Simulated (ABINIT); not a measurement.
# InP (F-43m): G0W0 with ABINIT, start to end

Aim: the G0W0 gap of InP (F-43m) on PBE with spin-orbit coupling, step by step.

Program: ABINIT 10.8.3. Level of theory: PBE and many-body steps on it, plane waves. Results are calculated unless marked as measured.

The database entry behind the starting cell differs from later determinations by our own check (0.1 to 0.3 % short, probably kX units), so it need not match the best structure at ambient conditions.

## (1) The starting structure

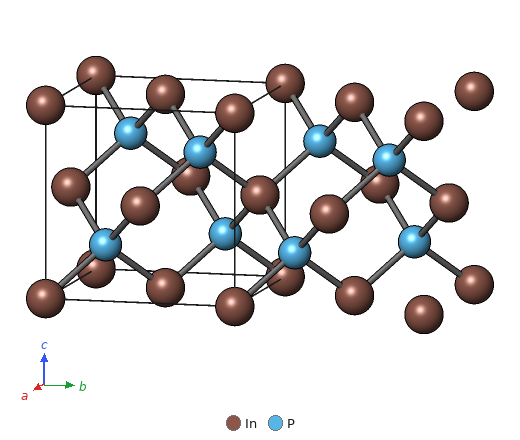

The cell as given, slightly off an axis (indium brown, phosphorus blue). 1×2×1 cells are drawn. This picture shows the conventional cell, with its axes. Bonds to atoms that aren't drawn are left out. Some periodic images of atoms are drawn too.

The cell and positions come from the Crystallography Open Database and are kept as given unless a step says otherwise.

## (2) Ground state

This step: ABINIT 10.8.3; DFT, PBE with spin-orbit coupling, plane waves, norm-conserving pseudopotentials.

The ground-state density comes first.

Contents of run.abi:

```
acell 3*1.0 Angstrom
rprim 
  0.000000000000 2.930500000000 2.930500000000
  2.930500000000 -0.000000000000 2.930500000000
  2.930500000000 2.930500000000 0.000000000000
ntypat 2
znucl 49 15
natom 2
typat 1 2
xred 
  0.000000000000 0.000000000000 0.000000000000
  0.250000000000 0.250000000000 0.250000000000
pp_dirpath "pseudos"
pseudos "In.upf, P.upf"
ecut 33
nspinor 2
ngkpt 6 6 6
nshiftk 1
shiftk 0 0 0
kptopt 1
chksymbreak 0
nband 36
occopt 1
tolvrs 1e-10
nstep 60
prtwf 0
optforces 0
optstress 0
indata_prefix "in"
outdata_prefix "out"
tmpdata_prefix "tmp"
```

Started as:

```sh
$ OMP_NUM_THREADS=1 mpirun -n 4 abinit run.abi > log
```

Numbers of over 12 decimals in the logs are rounded to 6 here.

The program printed:

```text
.Version 10.8.3 of ABINIT. v10.8.2 released Aug 2026.

 Symmetries : space group F-4 3 m (#216); Bravais cF (face-center cubic)
================================================================================
 Values of the parameters that define the memory need of the present run
     intxc =       0    ionmov =       0      iscf =       7    lmnmax =      16
     lnmax =      16     mgfft =      45  mpssoang =       5    mqgrid =    3001
     natom =       2  nloc_mem =       1    nspden =       1   nspinor =       2
    nsppol =       1      nsym =      24    n1xccc =    2501    ntypat =       2
    occopt =       1   xclevel =       2
-    mband =          36        mffmem =           1         mkmem =           4
       mpw =        3119          nfft =       91125          nkpt =          16
================================================================================
  Rough estimation (10% accuracy) of disk space for files :
================================================================================

--------------------------------------------------------------------------------
------------- Echo of variables that govern the present computation ------------
--------------------------------------------------------------------------------
 -outvars: echo values of preprocessed input variables --------
            acell      1.8897261259E+00  1.8897261259E+00  1.8897261259E+00 Bohr

      chksymbreak           0
             ecut      3.30000000E+01 Hartree
-          fftalg         312

              ixc     -101130
              kpt      0.00000000E+00  0.00000000E+00  0.00000000E+00
                       1.66666667E-01  0.00000000E+00  0.00000000E+00
                       3.33333333E-01  0.00000000E+00  0.00000000E+00
                       5.00000000E-01  0.00000000E+00  0.00000000E+00
                       1.66666667E-01  1.66666667E-01  0.00000000E+00
                       3.33333333E-01  1.66666667E-01  0.00000000E+00
                       5.00000000E-01  1.66666667E-01  0.00000000E+00
                      -3.33333333E-01  1.66666667E-01  0.00000000E+00
                      -1.66666667E-01  1.66666667E-01  0.00000000E+00
   [... 5 further rows ...]
                      -3.33333333E-01  3.33333333E-01  1.66666667E-01
                      -3.33333333E-01  5.00000000E-01  1.66666667E-01
         kptrlatt        6    0    0      0    6    0      0    0    6
          kptrlen      4.69901511E+01
P           mkmem           4
            natom           2
            nband          36
            ngfft          45      45      45
             nkpt          16
          nspinor           2
            nstep          60
             nsym          24
           ntypat           2
              occ      1.000000  1.000000  1.000000  1.000000  1.000000  1.000000
                       1.000000  1.000000  1.000000  1.000000  1.000000  1.000000
                       1.000000  1.000000  1.000000  1.000000  1.000000  1.000000
                       1.000000  1.000000  1.000000  1.000000  1.000000  1.000000
                       1.000000  1.000000  0.000000  0.000000  0.000000  0.000000
                       0.000000  0.000000  0.000000  0.000000  0.000000  0.000000
        optforces           0
        optstress           0
            prtwf           0
            rprim      0.0000000000E+00  2.9305000000E+00  2.9305000000E+00
[...]
spgroup         216

           tolvrs      1.00000000E-10

             xred      0.0000000000E+00  0.0000000000E+00  0.0000000000E+00
[...]
znucl       49.00000   15.00000

================================================================================

 chkinp: Checking input parameters for consistency.

================================================================================
== DATASET  1 ==================================================================
-   mpi_nproc: 4, omp_nthreads: 1 (-1 if OMP is not activated)

--- !DatasetInfo
iteration_state: {dtset: 1, }
dimensions: {natom: 2, nkpt: 16, mband: 36, nsppol: 1, nspinor: 2, nspden: 1, mpw: 3119, }
cutoff_energies: {ecut:  33.0, pawecutdg:  -1.0, }
electrons: {nelect:   2.60000000E+01, charge:   0.00000000E+00, occopt:   1.00000000E+00, tsmear:   1.00000000E-02, }

 Real(R)+Recip(G) space primitive vectors, cartesian coordinates (Bohr,Bohr^-1):
 R(1)=  0.0000000  5.5378424  5.5378424  G(1)= -0.0902879  0.0902879  0.0902879
 R(2)=  5.5378424  0.0000000  5.5378424  G(2)=  0.0902879 -0.0902879  0.0902879
 R(3)=  5.5378424  5.5378424  0.0000000  G(3)=  0.0902879  0.0902879 -0.0902879
 Unit cell volume ucvol=  3.3966576E+02 bohr^3
 Angles (23,13,12)=  6.00000000E+01  6.00000000E+01  6.00000000E+01 degrees

 getcut: wavevector=  0.0000  0.0000  0.0000  ngfft=  45  45  45
         ecut(hartree)=     33.000   => boxcut(ratio)=   2.17258

--- Pseudopotential description ------------------------------------------------
- In Generated using ONCVPSP code by D. R. Hamann
- 49.00000  21.00000  180506                  znucl, zion, pspdat
12 -101130 2 -1 1986                          pspcod,pspxc,lmax,lloc,mmax
     nproj     2     4     2     0
     spin-orbit psp
        nprojso     4     4     0
  pspatm : epsatm=   33.78520267
         --- l  ekb(1:nproj) -->
[...]
1    2.501599   -1.163416    0.002939   -0.000034
[...]
spin-orbit 1    0.465209   -0.119786    0.028195   -0.000743
  spin-orbit 2    0.049413    0.017065   -0.000103   -0.000031
 pspatm: atomic psp has been read  and splines computed

- P Generated using ONCVPSP code by D. R. Hamann
- 15.00000   5.00000  180423                  znucl, zion, pspdat
12 -101130 2 -1 1298                          pspcod,pspxc,lmax,lloc,mmax
     nproj     2     3     2     0
     spin-orbit psp
        nprojso     3     3     0
  pspatm : epsatm=    8.06211112
         --- l  ekb(1:nproj) -->
[...]
1    3.371810    0.885290    0.000254
             2   -3.154886   -0.827406
  spin-orbit 1    0.099751   -0.022775    0.007813
  spin-orbit 2    0.001367    0.000277   -0.000084
 pspatm: atomic psp has been read  and splines computed

   1.08803016E+03                                ecore*ucvol(ha*bohr**3)
--------------------------------------------------------------------------------

_setup2: Arith. and geom. avg. npw (full set) are    3076.875    3076.851

================================================================================

--- !BeginCycle
iteration_state: {dtset: 1, }
solver: {iscf: 7, nstep: 60, nline: 4, wfoptalg: 0, }
tolerances: {tolvrs: 1.00E-10, }

     iter   Etot(hartree)      deltaE(h)  residm     vres2
 ETOT  1  -205.98348361020    -2.060E+02 2.205E-01 1.803E+02
 ETOT  2  -206.35789224456    -3.744E-01 1.084E-02 1.923E+01
 ETOT  3  -206.36033145108    -2.439E-03 7.743E-04 7.225E-01
 ETOT  4  -206.36037385013    -4.240E-05 5.332E-04 1.564E-01
 ETOT  5  -206.36039134006    -1.749E-05 3.003E-05 9.435E-03
 ETOT  6  -206.36039364606    -2.306E-06 1.897E-05 1.922E-03
 ETOT  7  -206.36039393597    -2.899E-07 3.984E-06 4.041E-06
 ETOT  8  -206.36039393652    -5.411E-10 4.433E-06 2.676E-07
 ETOT  9  -206.36039393655    -3.294E-11 3.890E-06 1.628E-08
 ETOT 10  -206.36039393654     1.339E-11 4.382E-06 2.764E-10
 ETOT 11  -206.36039393655    -1.677E-11 3.902E-06 4.488E-12

 At SCF step   11       vres2   =  4.49E-12 < tolvrs=  1.00E-10 =>converged.

--- !ResultsGS
iteration_state: {dtset: 1, }
comment   : Summary of ground state results
lattice_vectors:
- [  0.0000000,   5.5378424,   5.5378424, ]
- [  5.5378424,  -0.0000000,   5.5378424, ]
- [  5.5378424,   5.5378424,   0.0000000, ]
lattice_lengths: [   7.83169,    7.83169,    7.83169, ]
lattice_angles: [ 60.000,  60.000,  60.000, ] # degrees, (23, 13, 12)
lattice_volume:   3.3966576E+02
convergence: {deltae: -1.677E-11, res2:  4.488E-12, residm:  3.902E-06, diffor:  0.000E+00, }
etotal    :  -2.06360394E+02
entropy   :   0.00000000E+00
fermie    :   1.83646727E-01
cartesian_stress_tensor: null
pressure_GPa: null
xred      :
- [  0.0000E+00,   0.0000E+00,   0.0000E+00, In]
- [  2.5000E-01,   2.5000E-01,   2.5000E-01,  P]
cartesian_forces: null
force_length_stats: {min: null, max: null, mean: null, }

 Integrated electronic density in atomic spheres:
 ------------------------------------------------
 Atom  Sphere_radius  Integrated_density
    1        2.00000         17.84903697
    2        2.00000          2.75822557
================================================================================

 ----iterations are completed or convergence reached----

 Mean square residual over all n,k,spin=   93.503E-10; max=  39.022E-07
 reduced coordinates (array xred) for    2 atoms
       0.000000000000      0.000000000000      0.000000000000
       0.250000000000      0.250000000000      0.250000000000
 rms dE/dt=  0.0000E+00; max dE/dt=  0.0000E+00; dE/dt below (all hartree)
    1       0.000000000000      0.000000000000      0.000000000000
    2       0.000000000000      0.000000000000      0.000000000000

 cartesian coordinates (angstrom) at end:
    1      0.000000     0.000000     0.000000
    2      1.465250     1.465250     1.465250
 length scales=  1.889726125908  1.889726125908  1.889726125908 bohr
              =  1.000000000000  1.000000000000  1.000000000000 angstroms
 prteigrs : about to open file out_EIG
 Fermi (or HOMO) energy (hartree) =   0.18365   Average Vxc (hartree)=  -0.34809
 Eigenvalues (hartree) for nkpt=  16  k points:
 kpt#   1, nband= 36, wtk=  0.00463, kpt=  0.0000  0.0000  0.0000 (reduced coord)
  -4.04254   -4.04254   -2.68669   -2.68669   -2.44240   -2.44240   -2.44240   -2.44240
  -0.35572   -0.35572   -0.35572   -0.35572   -0.32696   -0.32696   -0.32322   -0.32322
  -0.32322   -0.32322   -0.24077   -0.24077    0.18001    0.18001    0.18365    0.18365
   0.18365    0.18365    0.20870    0.20870    0.32132    0.32132    0.33809    0.33809
   0.33809    0.33809    0.49853    0.49853
 prteigrs : prtvol=0 or 1, do not print more k-points.

--- !EnergyTerms
iteration_state     : {dtset: 1, }
comment             : Components of total free energy in Hartree
kinetic             :  7.01922282591356E+01
hartree             :  7.44344263008186E+01
xc                  : -3.01447760193319E+01
Ewald energy        : -1.04054616797132E+02
psp_core            :  3.20323763687364E+00
local_psp           : -2.04180828027215E+02
non_local_psp       : -1.58100652897007E+01
total_energy        : -2.06360393936552E+02
total_energy_eV     : -5.61535238528031E+03
band_energy         : -2.64885922345596E+01

== END DATASET(S) ==============================================================
================================================================================

 -outvars: echo values of variables after computation  --------
           etotal     -2.0636039394E+02
            nband          36
             nkpt          16
          spgroup         216
 [... the other variables as echoed above ...]

 Calculation completed.
```

Run time: 48 s. Hardware: 4 MPI ranks of Intel Xeon 6975P-C (Granite Rapids), shared host; peak memory 0.41 GiB.

Numbers from this step:

| Property | Result |
| --- | --- |
| total energy | -5615.3524 eV |
| gap | 0.6816 eV |
| k of the valence top | 0, 0, 0 |
| k of the conduction bottom | 0, 0, 0 |
| least direct gap | 0.6816 eV |

The gap is direct, at Γ.

(Continued in part 2 of 3.)

[Paths, hosts, dates, memory and timing lines, banners, echoed tables and standing remarks are left out of the program output.]

[Logs are printed without paths, hosts, clocks, repeated set-up lines and the standing remarks that a program may print on its own settings, such as how far it seeks lower states.]

[Runs of the session that timed out or met a known fault of the program may be left out.]

[Hosts, paths, dates, database ids (printed as entryN), source tags and the programs' standing remarks are cut or masked in the printed files.]

[G0W0 gaps are taken among the corrected bands and points alone; a level outside them can change the order at an edge.]

[Where the unnamed code stands beside ABINIT at settings called matched, ABINIT's density can come from a denser mesh and the files from another edition; pairs whose starting gaps differed by over 0.03 eV were left out, so agreement reads better than it is.]
